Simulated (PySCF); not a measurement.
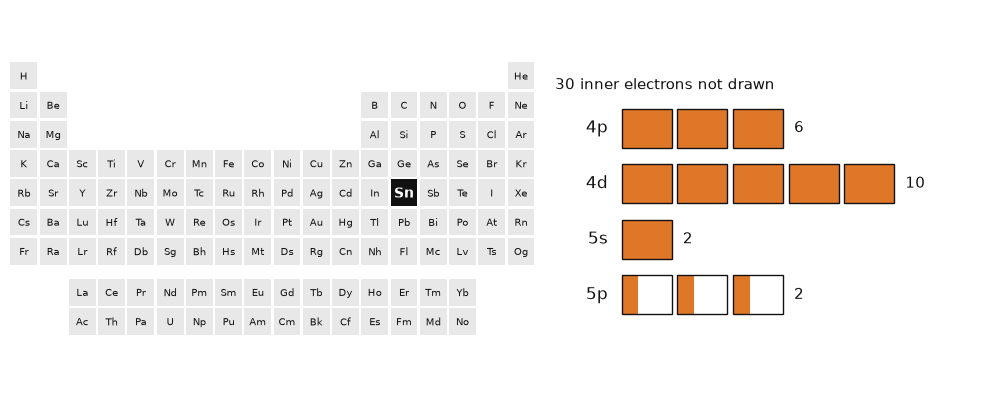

*Left, the place of tin in the periodic table; right, the outer shells of the nominal configuration: a box for each of the 2l + 1 orbitals, shaded by the share of the shell that is filled, with the electron count at the right.*

Sn: atomic calculation

Sn, configuration 1s2 2s2 2p6 3s2 3p6 3d10 4s2 4p6 4d10 5s2 5p2, multiplicity 3. Computed at this level: unrestricted HF, aug-cc-pwCVTZ-PP with ECP28, scalar-relativistic core potential (PySCF).

**Input file**
```python
from pyscf import gto, scf, dft, mp, cc
mol = gto.M(atom="Sn 0 0 0", charge=0, spin=2, symmetry="D2h",
            basis="aug-cc-pwCVTZ-PP",
            ecp="aug-cc-pwCVTZ-PP")
mf = scf.UHF(mol)
mf.irrep_nelec = {'Ag': (4, 4), 'B1g': (1, 1), 'B2g': (1, 1), 'B3g': (1, 1), 'B1u': (2, 1), 'B2u': (2, 1), 'B3u': (1, 1)}
mf.kernel()
```

The script is an equivalent of what the driver set up; the driver started from orbitals of its own, so the log can be shorter than this script's would be, and it computed the properties (radii, ⟨L²⟩, response) afterwards. It held the occupations shell by shell, which the script's counts by irreducible representation don't always enforce.

Hardware: 1 CPU thread, shared host.

**Log (extracts)**
```
damping factor = 0
level_shift factor = 0
DIIS = <class 'pyscf.scf.diis.CDIIS'>
diis_start_cycle = 1
diis_space = 10
diis_damp = 0
SCF conv_tol = 1e-09
SCF conv_tol_grad = None
number electrons alpha = 12  beta = 10
cycle= 1 E= -213.340154943892  delta_E= -0.00281  |g|= 0.0167  |ddm|= 0.0701
cycle= 2 E= -213.340528635485  delta_E= -0.000374  |g|= 0.00662  |ddm|= 0.0272
cycle= 3 E= -213.340603460295  delta_E= -7.48e-05  |g|= 0.000686  |ddm|= 0.0204
cycle= 4 E= -213.340604202946  delta_E= -7.43e-07  |g|= 0.000283  |ddm|= 0.00305
cycle= 5 E= -213.340604271243  delta_E= -6.83e-08  |g|= 6.71e-05  |ddm|= 0.00105
cycle= 6 E= -213.340604279883  delta_E= -8.64e-09  |g|= 1.81e-05  |ddm|= 0.000446
cycle= 7 E= -213.340604280634  delta_E= -7.51e-10  |g|= 2.72e-06  |ddm|= 0.000145
converged SCF energy = -213.340604280634  <S^2> = 2.0120109  2S+1 = 3.0079966
```

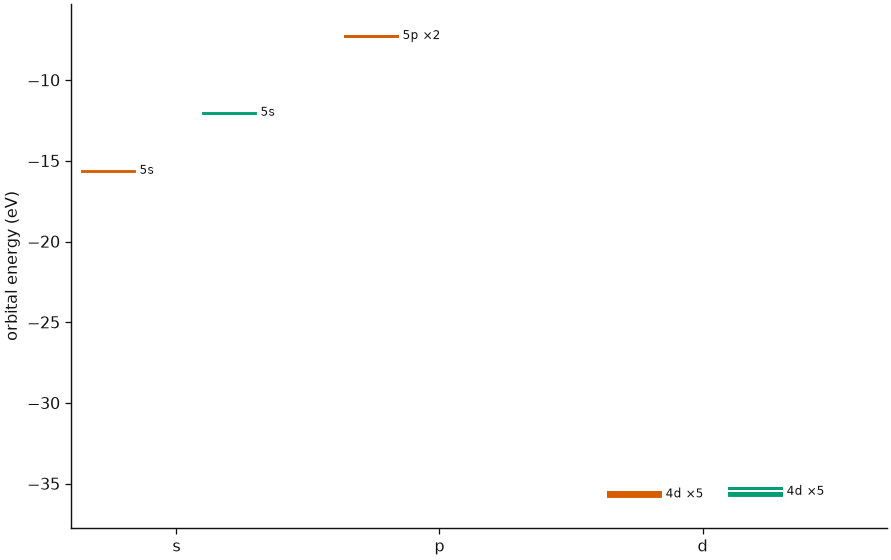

*Orbital energies of the mean field, from the top down to −35.8 eV, by angular momentum, α spin at the left of each column and β at the right; ×n counts the orbitals under one label.*

The highest filled orbital is 5p α at −7.27 eV, the lowest empty one p α at −0.486 eV.

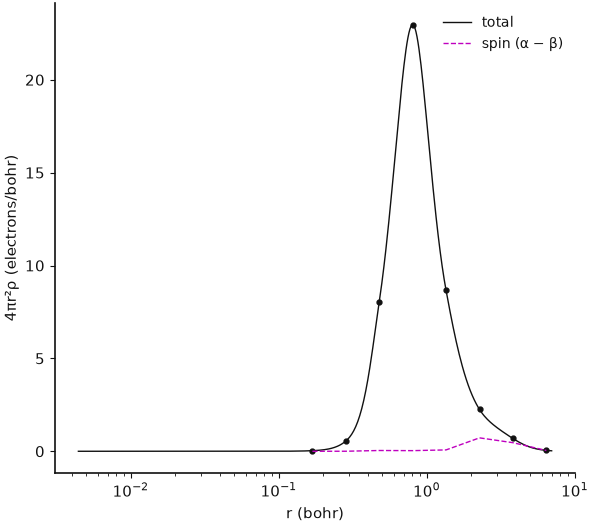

*Spherically averaged radial density 4πr²ρ of the mean field (valence electrons alone, under a core potential) and its spin part; markers are the stored points, which are sparse, and the line is a monotone interpolation between them.*

The largest stored value is 23.0 electrons/bohr at r = 0.81 bohr. Root-mean-square radii of the shells: 4s 0.879, 4p 0.953, 4d 1.18, 5s 2.66, 5p 3.46 bohr.

**Summary**

| quantity | value |
| --- | --- |
| outcome | converged |
| total energy (valence electrons, under a core potential) | −213.340604 hartree |
| ⟨S²⟩ | 2.012 |
| ⟨L²⟩ | 2.03 |
| SCF iterations | 7 |
| CPU time | 1.8 s (integrals apart) |
